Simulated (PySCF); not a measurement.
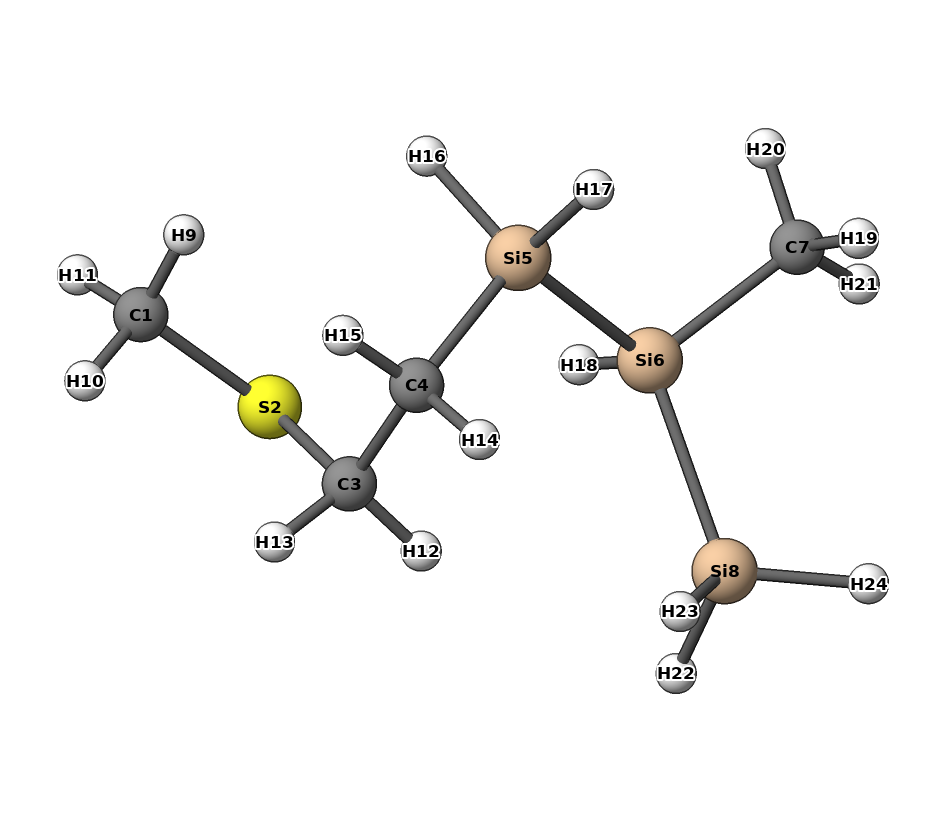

The questions are on isotropic NMR shieldings of the Si atoms. The geometry was computed by an optimisation with GFN2-xTB. No frequency run is at hand to confirm it as a minimum. Method: GIAO PBE0/pcSseg-1 NMR shielding, non-relativistic, gas phase (PySCF 2.14.0).

List the isotropic NMR shieldings of the Si atoms.

| atom | σ (ppm) |
| --- | --- |
| Si5 | 424.3 |
| Si6 | 440.0 |
| Si8 | 465.9 |

The geometry is semi-empirical. Around Si such bond lengths and angles can be off by a tenth of an ångström or more and by several degrees, and values that hang on the shape move with them.

The PBE0/pcSseg-1 NMR shielding run behind this (24 atoms in its input) took 1.8 min on one thread of Arm Neoverse N1, with a peak memory of 1.1 GiB. The host was shared with other jobs, which can slow a run.
